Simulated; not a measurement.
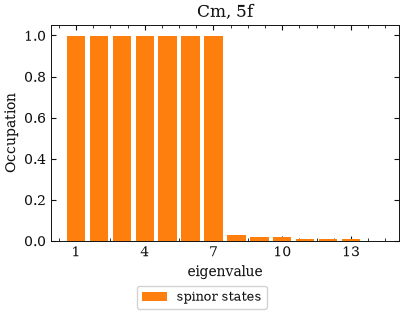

What does the plot show?

Eigenvalues of the local occupation matrix of the f shell (Löwdin-orthogonalised atomic projectors). System: KCmS₂, space group R-3m, 4 atoms in the cell, NaFeO2 type. Method: DFT PBE+U, spin-orbit coupling, plane waves, PAW, Ueff = 4 eV on Cm f, 4×4×4 k mesh.

Counting eigenvalues over 0.6 as filled, Cm has 7 filled f states (f⁷); the eigenvalues sum to 7.1.

The run is magnetic, with a net spin moment of 6.7 μB a cell, so time reversal doesn't pair the spinor levels. The run may have settled in a state above the lowest, so this need not be the ground state. The structure was built from a prototype or by substitution, so it need not be a known phase. The k mesh is coarse for this system.

Cost: the PBE+U single point with spin-orbit coupling behind this (4 atoms in its input) took 85 s of wall time on 4 threads (processor not recorded). The program was a development build.
